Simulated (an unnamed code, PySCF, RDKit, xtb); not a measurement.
# Solving [Si2H4ClOF2]+, step by step, part 2 of 2

Only the formula [Si2H4ClOF2]+ is given (charge +1). Aim: find the structure of lowest free energy at 298.15 K, then its properties.

xtb, the unnamed code and PySCF; isolated molecules. Earlier steps stand in the parts before.

## Step 11: c651b at CCSD(T)/def2-SVP

Input file input.yaml:

```yaml
crystal:
  periodic: [false, false, false]
  atoms:
    - {symbol: Cl, position_ang: [3.177168, -1.822644, -1.091224]}
    - {symbol: F, position_ang: [-1.605577, -0.851482, -0.069705]}
    - {symbol: F, position_ang: [-0.722827, 1.627062, 0.376299]}
    - {symbol: O, position_ang: [0.874813, -0.521994, 0.291130]}
    - {symbol: Si, position_ang: [-0.699099, 0.103413, 0.851250]}
    - {symbol: Si, position_ang: [1.147862, -1.782560, -1.063169]}
    - {symbol: H, position_ang: [-0.816396, -0.091011, 2.305262]}
    - {symbol: H, position_ang: [1.711284, -0.117242, 0.623427]}
    - {symbol: H, position_ang: [0.514219, -3.000450, -0.499093]}
    - {symbol: H, position_ang: [0.533385, -1.136725, -2.250186]}
basis:
  gaussian:
    orbitals: def2-SVP
total_charge: 1
correlation:
  method: ccsd_t
  frozen_orbitals: {Cl: 5, Si: 5, O: 1, F: 1, H: 0}
```

On the command line:

```bash
$ dft run input.yaml --threads 2 --pin off --max-ram 4350MiB --events-out events.jsonl --progress --plain --runs-dir runs
```

Log, shortened:

```text
Warning: RAYON_NUM_THREADS=2 ignored (pool sized by the plan → 2); use --threads N
Functional definition: HF
  name "HF"
[...]
1081 factors; integrals over basis functions are off by at most 1.1e-3 eV
[...]
mean field -35724.68660250 eV, -1312.8580175794 hartree, gradient 3.9e-6 eV, S^2 0.000000; 0 other end points of the search recorded, 0 dependent functions left out
18 core orbitals not correlated: weight in the atoms' cores, before any rotation towards them, 1.000 or more for the frozen orbitals, at most 0.000 for the correlated occupied ones
reference -35724.68660250 eV, -1312.8580175794 hartree; 19, 19 occupied and 79, 79 virtual orbitals, 1081 factors
second order -23.81963274 eV of doubles, -0.00000000 eV of singles
cycle   1  -24.29298369 eV  change   -4.7e-1 eV  update   1.1e-1
[...]
cycle   9  -24.97414392 eV  change   -6.3e-6 eV  update   1.3e-5
perturbative correction -0.47658245 eV, -0.0175140819 hartree
Total energy: -35750.13732887 eV, -1313.7933145225 hartree
```

Run time: 19 s. Hardware: 2 threads of Arm Neoverse V1, shared host; peak memory 0.56 GiB.

## Step 12: Free energies and the winner

Energies in kcal/mol from c651a; G adds the thermal terms to the CCSD(T)/def2-SVP + MP2/def2-TZVPP - MP2/def2-SVP energy. The columns left of the relaxed level are at the tight-binding geometries.

```csv
label,SMILES,spin,GFN2-xTB,HF/STO-3G,r2SCAN-D4/def2-SVP,PBE-D3(BJ)/def2-SVP,HF/def2-SVP,MP2/def2-SVP,CCSD(T)/def2-SVP + MP2/def2-TZVPP - MP2/def2-SVP,G,share at equilibrium,T1
c651a,F[SiH](F)[OH+][SiH2]Cl,singlet,0.0,0.0,0.0,0.0,0.0,0.0,0.0,0.0,46.5 %,0.012
c651b,F[SiH](F)[OH+][SiH2]Cl,singlet,1.1,-10.1,-3.5,0.1,-0.5,0.1,0.1,0.0,46.3 %,0.012
c570d,F[SiH2][OH+][Si@H](F)Cl,singlet,1.5,-17.5,-2.6,1.1,1.6,1.4,1.5,1.5,3.7 %,0.012
c570a,F[SiH2][OH+][Si@H](F)Cl,singlet,0.4,-18.4,-5.0,0.8,0.1,0.9,1.4,1.5,3.5 %,0.012
```

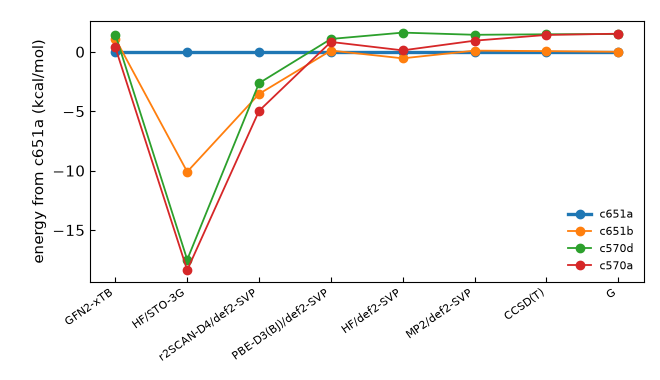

The finalists at each level, measured from c651a.

Lowest found: c651a, `F[SiH](F)[OH+][SiH2]Cl`, a singlet of point group C1. Bond lengths: F2–Si5 1.597 Å, F3–Si5 1.602 Å, O4–Si5 1.794 Å, Cl1–Si6 2.022 Å, O4–Si6 1.866 Å, Si5–H7 1.472 Å, O4–H8 0.986 Å, Si6–H9 1.486 Å, Si6–H10 1.483 Å. Some angles: F2–Si5–F3 113.5°, F2–Si5–O4 103.5°, F3–Si5–O4 98.2°, Si5–O4–Si6 127.3°, Cl1–Si6–O4 105.4°, F2–Si5–H7 114.7°, F3–Si5–H7 115.9°, O4–Si5–H7 108.7°, Si5–O4–H8 116.5°, Si6–O4–H8 114.5°.

```xyz
10

Cl    1.7235    0.3439   -1.5326
F    -0.5124   -2.1986    1.0783
F    -1.2426    0.3133    0.5170
O     1.1070   -0.1162    1.4653
Si   -0.5898   -0.6864    1.5850
Si    1.7859    1.1807    0.3076
H    -1.0439   -0.5261    2.9757
H     1.7923   -0.6850    1.8879
H     3.1537    1.2957    0.8772
H     0.8213    2.2874    0.5175
```

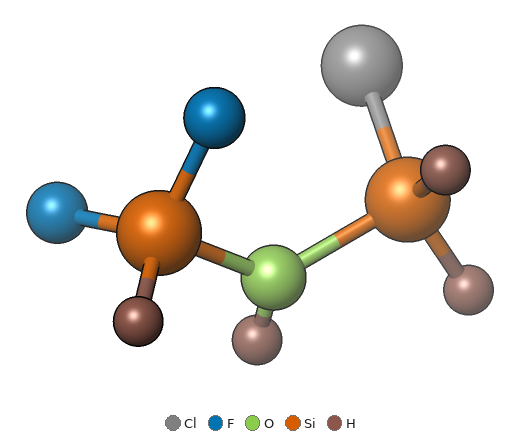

The lowest structure found, seen from a chosen angle (chlorine grey, fluorine blue, oxygen green, silicon orange, hydrogen brown).

## Step 13: Density, orbitals and dipole (PBE0/def2-SVPD)

Input file input.yaml:

```yaml
crystal:
  periodic: [false, false, false]
  atoms:
    - {symbol: Cl, position_ang: [1.723546, 0.343940, -1.532646]}
    - {symbol: F, position_ang: [-0.512387, -2.198569, 1.078327]}
    - {symbol: F, position_ang: [-1.242634, 0.313266, 0.517042]}
    - {symbol: O, position_ang: [1.107042, -0.116224, 1.465298]}
    - {symbol: Si, position_ang: [-0.589771, -0.686351, 1.585012]}
    - {symbol: Si, position_ang: [1.785876, 1.180676, 0.307594]}
    - {symbol: H, position_ang: [-1.043863, -0.526149, 2.975728]}
    - {symbol: H, position_ang: [1.792253, -0.684970, 1.887919]}
    - {symbol: H, position_ang: [3.153683, 1.295663, 0.877217]}
    - {symbol: H, position_ang: [0.821332, 2.287364, 0.517527]}
basis:
  gaussian:
    orbitals: def2-SVPD
total_charge: 1
hamiltonian:
  xc: pbe0
output:
  forces: true
  orbitals: {seedname: orbitals}
```

On the command line:

```bash
$ dft run input.yaml --threads 2 --pin off --max-ram 4350MiB --events-out events.jsonl --progress --plain --runs-dir runs
```

Log, shortened:

```text
Warning: RAYON_NUM_THREADS=2 ignored (pool sized by the plan → 2); use --threads N
Functional definition: PBE0
  name "PBE0"
[...]
1684 factors; integrals over basis functions are off by at most 8.8e-4 eV
[...]
mean field -35790.06139927 eV, -1315.2604970484 hartree, gradient 3.5e-5 eV, S^2 0.000000; 0 other end points of the search recorded, 0 dependent functions left out
[...]
Atom 5 at     1.785876     1.180676     0.307594 Å, force    -0.018497    -0.035031     0.139411 eV/Å
Atom 6 at    -1.043863    -0.526149     2.975728 Å, force     0.039817    -0.031603    -0.198204 eV/Å
Atom 7 at     1.792253    -0.684970     1.887919 Å, force    -0.433160     0.365026    -0.275358 eV/Å
Atom 8 at     3.153683     1.295663     0.877217 Å, force    -0.178914    -0.028135    -0.099722 eV/Å
Atom 9 at     0.821332     2.287364     0.517527 Å, force     0.123587    -0.165256    -0.049910 eV/Å
Dipole moment:     0.462503     0.252335     0.999871 e Å
```

Wall time 8.4 s (2 threads of Arm Neoverse V1, shared host); peak memory 0.56 GiB.

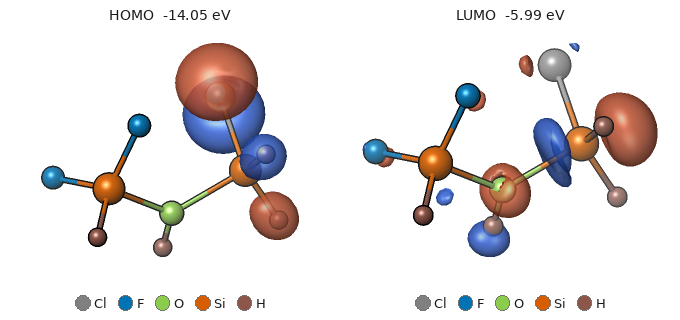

Frontier orbitals of this run, surfaces at ±0.2 Å^-3/2.

## Step 14: Frequencies after a tight-binding relaxation (GFN2-xTB)

Input file start.xyz:

```xyz
10
c651a
Cl     1.723546     0.343940    -1.532646
F     -0.512387    -2.198569     1.078327
F     -1.242634     0.313266     0.517042
O      1.107042    -0.116224     1.465298
Si    -0.589771    -0.686351     1.585012
Si     1.785876     1.180676     0.307594
H     -1.043863    -0.526149     2.975728
H      1.792253    -0.684970     1.887919
H      3.153683     1.295663     0.877217
H      0.821332     2.287364     0.517527
```

On the command line:

```bash
$ xtb start.xyz --gfn 2 --ohess tight --chrg 1
```

Log, shortened:

```text
[...]
         ::                     SUMMARY                     ::
         :::::::::::::::::::::::::::::::::::::::::::::::::::::
         :: total energy             -23.392991793044 Eh    ::
         :: gradient norm              0.000279684857 Eh/a0 ::
         :: HOMO-LUMO gap              5.047906559059 eV    ::
         ::.................................................::
         :: SCC energy               -23.493931469191 Eh    ::
         :: -> isotropic ES            0.154196319319 Eh    ::
         :: -> anisotropic ES         -0.006590890243 Eh    ::
         :: -> anisotropic XC         -0.018393064331 Eh    ::
         :: -> dispersion             -0.007159672955 Eh    ::
         :: repulsion energy           0.100939676147 Eh    ::
         :: add. restraining           0.000000000000 Eh    ::
         :: total charge               1.000000000000 e     ::
         :::::::::::::::::::::::::::::::::::::::::::::::::::::
[...]
          | TOTAL ENERGY              -23.392991793058 Eh   |
          | TOTAL ENTHALPY            -23.336245263460 Eh   |
          | TOTAL FREE ENERGY         -23.382324615782 Eh   |
          | GRADIENT NORM               0.000279599249 Eh/α |
[...]
```

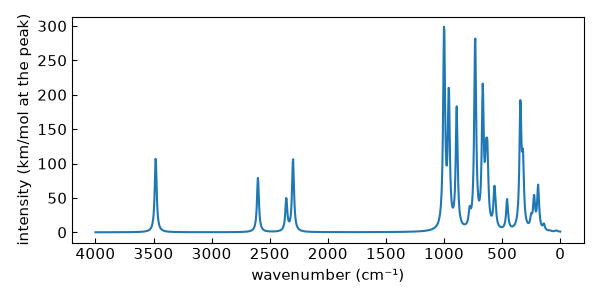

Harmonic infrared spectrum, unscaled, lines broadened by 10 cm⁻¹.

## Step 15: Electronic excitations (TD-CAM-B3LYP/def2-SVPD)

An in-house driver calls PySCF's response routines at TD-CAM-B3LYP/def2-SVPD; it has no typed input.

Log:

```text
coarse grid: 10616 points
cycle   1  E = -1315.5759218821  dE =  7.098e-01  |g| = 8.354e-01  |ddm| = 3.997e+00
cycle   2  E = -1315.5554598012  dE =  2.046e-02  |g| = 1.012e+00  |ddm| = 2.299e+00
cycle   3  E = -1315.7278409155  dE = -1.724e-01  |g| = 9.082e-02  |ddm| = 9.270e-01
cycle   4  E = -1315.7291939504  dE = -1.353e-03  |g| = 3.066e-02  |ddm| = 1.614e-01
cycle   5  E = -1315.7293809707  dE = -1.870e-04  |g| = 1.089e-02  |ddm| = 4.448e-02
cycle   6  E = -1315.7294013394  dE = -2.037e-05  |g| = 3.380e-03  |ddm| = 1.449e-02
cycle   7  E = -1315.7294037765  dE = -2.437e-06  |g| = 7.174e-04  |ddm| = 4.808e-03
final grid: 91504 points
cycle   8  E = -1315.8862945044  dE = -1.193e-05  |g| = 1.945e-03  |ddm| = 2.342e-02
cycle   9  E = -1315.8862944039  dE =  1.005e-07  |g| = 2.205e-03  |ddm| = 3.367e-03
cycle  10  E = -1315.8862951695  dE = -7.657e-07  |g| = 1.685e-04  |ddm| = 1.644e-03
cycle  11  E = -1315.8862951742  dE = -4.684e-09  |g| = 7.546e-05  |ddm| = 2.838e-04
cycle  12  E = -1315.8862951755  dE = -1.278e-09  |g| = 1.803e-05  |ddm| = 1.182e-04
cycle  13  E = -1315.8862951756  dE = -6.139e-11  |g| = 6.810e-06  |ddm| = 2.532e-05
converged SCF energy = -1315.8862951756

Static polarisability (au): isotropic 60.596, principal 54.624 60.429 66.736

Singlet excitations
state   eV       nm        f      main configurations
  1   7.0232    176.5   0.00100   H->L 0.88
  2   7.8052    158.8   0.04844   H-1->L 0.88
  3   7.8951    157.0   0.01948   H->L+1 0.41, H->L+2 0.39, H->L+3 0.11
  4   8.3529    148.4   0.02693   H-1->L+1 0.48, H-1->L+2 0.33
  5   8.8857    139.5   0.00834   H-2->L 0.72, H-3->L 0.12
  6   8.9769    138.1   0.01295   H-3->L 0.65, H->L+4 0.12
  7   8.9812    138.0   0.00873   H->L+4 0.20, H->L+1 0.19, H->L+2 0.17
  8   9.3219    133.0   0.01050   H->L+4 0.50, H->L+1 0.21, H->L 0.09

Triplet excitations (Tamm-Dancoff, eV): 6.7632 7.2085 7.3501
```

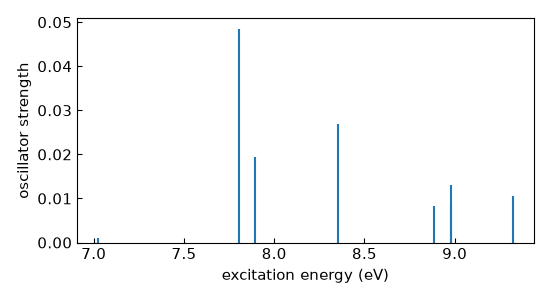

Vertical excitations as sticks.

The roots found:

```csv
excited state,energy (eV),strength
1,7.023,0.0010
2,7.805,0.0484
3,7.895,0.0195
4,8.353,0.0269
5,8.886,0.0083
6,8.977,0.0129
7,8.981,0.0087
8,9.322,0.0105
```

## Step 16: NMR shieldings (GIAO PBE0/pcSseg-1)

An in-house driver calls PySCF's response routines at GIAO PBE0/pcSseg-1; it has no typed input.

Log:

```text
coarse grid: 10616 points
cycle   1  E = -1315.5134314363  dE =  7.614e-01  |g| = 8.663e-01  |ddm| = 2.896e+00
cycle   2  E = -1315.3902355382  dE =  1.232e-01  |g| = 1.277e+00  |ddm| = 1.455e+00
cycle   3  E = -1315.6534495113  dE = -2.632e-01  |g| = 9.271e-02  |ddm| = 8.182e-01
cycle   4  E = -1315.6545894164  dE = -1.140e-03  |g| = 3.950e-02  |ddm| = 8.651e-02
cycle   5  E = -1315.6548393866  dE = -2.500e-04  |g| = 1.151e-02  |ddm| = 2.992e-02
cycle   6  E = -1315.6548605716  dE = -2.118e-05  |g| = 3.171e-03  |ddm| = 8.940e-03
cycle   7  E = -1315.6548625368  dE = -1.965e-06  |g| = 8.027e-04  |ddm| = 3.708e-03
final grid: 91504 points
cycle   8  E = -1315.7074028859  dE = -2.435e-05  |g| = 7.410e-03  |ddm| = 1.202e-02
cycle   9  E = -1315.7073922739  dE =  1.061e-05  |g| = 1.053e-02  |ddm| = 9.286e-03
cycle  10  E = -1315.7074109748  dE = -1.870e-05  |g| = 8.038e-04  |ddm| = 5.860e-03
cycle  11  E = -1315.7074110656  dE = -9.078e-08  |g| = 2.086e-04  |ddm| = 5.724e-04
cycle  12  E = -1315.7074110723  dE = -6.743e-09  |g| = 5.945e-05  |ddm| = 1.678e-04
cycle  13  E = -1315.7074110728  dE = -4.843e-10  |g| = 1.169e-05  |ddm| = 3.937e-05
converged SCF energy = -1315.7074110728

GIAO shielding tensors (ppm)
atom      isotropic    diamagn.    paramagn.     s11        s22        s33       span
  0 Cl     834.952    1148.961    -314.009    619.339    901.360    984.156    364.818
  1 F      288.365     467.322    -178.957    213.444    264.788    386.864    173.420
  2 F      308.660     470.122    -161.463    251.238    289.243    385.499    134.261
  3 O      241.124     401.248    -160.124    213.252    237.846    272.274     59.022
  4 Si     404.459     877.517    -473.058    344.844    409.749    458.783    113.939
  5 Si     313.204     876.625    -563.421    288.558    317.946    333.108     44.550
  6 H       25.480      25.285       0.195     21.797     22.260     32.382     10.585
  7 H       25.950      28.925      -2.975     18.093     21.664     38.094     20.002
  8 H       25.057      25.199      -0.141     20.972     23.162     31.037     10.065
  9 H       24.877      27.074      -2.198     21.113     23.556     29.961      8.848
```

Isotropic shieldings, averaged over atoms that the bond graph makes equivalent (absolute, not shifts):

```csv
atoms,shielding (ppm)
Cl1,835.0
"F2, F3",298.5
O4,241.1
Si5,404.5
Si6,313.2
H7,25.48
H8,25.95
"H9, H10",24.97
```

## Step 17: One electron fewer at the same geometry (PBE0/def2-SVPD)

Edit input.yaml of step 13 so:

```diff
@@ -14,9 +14,5 @@
 basis:
-  gaussian:
-    orbitals: def2-SVPD
-total_charge: 1
-hamiltonian:
-  xc: pbe0
-output:
-  forces: true
-  orbitals: {seedname: orbitals}
+  gaussian: {orbitals: def2-SVPD}
+total_charge: 2
+magnetization: {spin_polarized: true, initial_magnetization: 1}
+hamiltonian: {xc: pbe0}
```

On the command line:

```bash
$ dft run input.yaml --threads 2 --pin off --max-ram 4350MiB --events-out events.jsonl --progress --plain --runs-dir runs
```

Log, shortened:

```text
Warning: RAYON_NUM_THREADS=2 ignored (pool sized by the plan → 2); use --threads N
[... 2 set-up lines as earlier in the session ...]
[...]
1587 factors; their error is unknown
[...]
mean field -35773.59340934 eV, -1314.6553095808 hartree, gradient 1.1e-5 eV, S^2 0.757304; 5 other end points of the search recorded, 0 dependent functions left out
reference -35773.59346149 eV, -1314.6553114971 hartree; 37, 36 occupied and 139, 140 virtual orbitals, 1587 factors
Total energy: -35773.59346149 eV, -1314.6553114971 hartree
```

It took 31 s on 2 threads of Arm Neoverse V1, shared host; peak memory 0.79 GiB.

Difference from the parent: 16.47 eV.

## Step 18: One electron more at the same geometry (PBE0/def2-SVPD)

Edit input.yaml of step 17 so:

```diff
@@ -15,4 +15,4 @@
   gaussian: {orbitals: def2-SVPD}
-total_charge: 2
 magnetization: {spin_polarized: true, initial_magnetization: 1}
-hamiltonian: {xc: pbe0}
+hamiltonian: {xc: {name: PBE0}}
+scf: {lower_state_search: off}
```

On the command line:

```bash
$ dft run input.yaml --threads 2 --pin off --max-ram 4350MiB --events-out events.jsonl --progress --plain --runs-dir runs
```

Log, shortened:

```text
Warning: RAYON_NUM_THREADS=2 ignored (pool sized by the plan → 2); use --threads N
[... 2 set-up lines as earlier in the session ...]
[...]
1587 factors; their error is unknown
[...]
mean field -35794.43986411 eV, -1315.4214026635 hartree, gradient 8.7e-6 eV, S^2 0.752708; 0 other end points of the search recorded, 0 dependent functions left out
reference -35794.43990819 eV, -1315.4214042830 hartree; 38, 37 occupied and 138, 139 virtual orbitals, 1587 factors
Total energy: -35794.43990819 eV, -1315.4214042830 hartree
Checks for a lower state left out: stability, starts, cluster_reference, orbital_swaps, neighbouring_geometries, increment
```

Wall time 9.3 s (2 threads of Arm Neoverse V1, shared host); peak memory 0.64 GiB.

Parent less the species with the added electron: 4.38 eV.

## Step 19: The triplet at the same geometry (PBE0/def2-SVPD)

Edit input.yaml of step 18 so:

```diff
@@ -15,4 +15,4 @@
   gaussian: {orbitals: def2-SVPD}
-magnetization: {spin_polarized: true, initial_magnetization: 1}
+total_charge: 1
+magnetization: {spin_polarized: true, initial_magnetization: 2}
 hamiltonian: {xc: {name: PBE0}}
-scf: {lower_state_search: off}
```

On the command line:

```bash
$ dft run input.yaml --threads 2 --pin off --max-ram 4350MiB --events-out events.jsonl --progress --plain --runs-dir runs
```

Log, shortened:

```text
Warning: RAYON_NUM_THREADS=2 ignored (pool sized by the plan → 2); use --threads N
[... 2 set-up lines as earlier in the session ...]
[...]
1587 factors; their error is unknown
[...]
mean field -35783.38424089 eV, -1315.0151160036 hartree, gradient 2.2e-5 eV, S^2 2.006494; 4 other end points of the search recorded, 0 dependent functions left out
reference -35783.38428777 eV, -1315.0151177267 hartree; 38, 36 occupied and 138, 140 virtual orbitals, 1587 factors
Total energy: -35783.38428777 eV, -1315.0151177267 hartree
```

Run time: 25 s. Hardware: 2 threads of Arm Neoverse V1, shared host; peak memory 0.75 GiB.

It lies 6.68 eV above the singlet.

## Step 20: Results

The summary covers parts 1 to 2.

| quantity | value |
| --- | --- |
| lowest structure found | F[SiH](F)[OH+][SiH2]Cl, singlet, C1 |
| next finalist | F[SiH](F)[OH+][SiH2]Cl, singlet, 0.0 kcal/mol higher in G |
| share at equilibrium, among the finalists | 46.5 % |
| funnel | 28 starts, 23 minima at GFN2-xTB, 10 screening runs, 6 relaxed, 4 ranked |
| harmonic wavenumbers, lowest and highest (PBE-D3(BJ)/def2-SVP) | 23 and 3603 cm⁻¹ |
| rotational constants, same geometry | 0.09844, 0.03437, 0.03219 cm⁻¹ |
| HOMO energy (PBE0/def2-SVPD) | -14.05 eV |
| LUMO energy (PBE0/def2-SVPD) | -5.99 eV |
| HOMO–LUMO gap (PBE0/def2-SVPD) | 8.06 eV |
| lowest excitation (TD-CAM-B3LYP/def2-SVPD) | 7.02 eV (f = 0.001) |
| lowest triplet excitation, same level, Tamm-Dancoff | 6.76 eV |
| vertical ionisation energy | 16.47 eV |
| vertical recombination energy (electron added) | 4.38 eV |
| vertical triplet less singlet | +6.68 eV |

**Reading.** The lowest structure found is `F[SiH](F)[OH+][SiH2]Cl`. The next finalist is drawn with the same bonds. At 0.0 kcal/mol the two aren't resolved. GFN2-xTB, PBE-D3(BJ)/def2-SVP, HF/def2-SVP and MP2/def2-SVP already put its bonding pattern lowest among the structures in one piece; HF/STO-3G favours the singlet F[Si](F)(Cl)[OH+][SiH3] (c905b, not a finalist); r2SCAN-D4/def2-SVP favours the singlet F[SiH2][OH+][Si@H](F)Cl. One minimum inside the window was never screened. Lowest found is not proven lowest: the search is finite, and each finalist counts with one conformer. Patterns outside the rules of the enumeration were met only by chance.
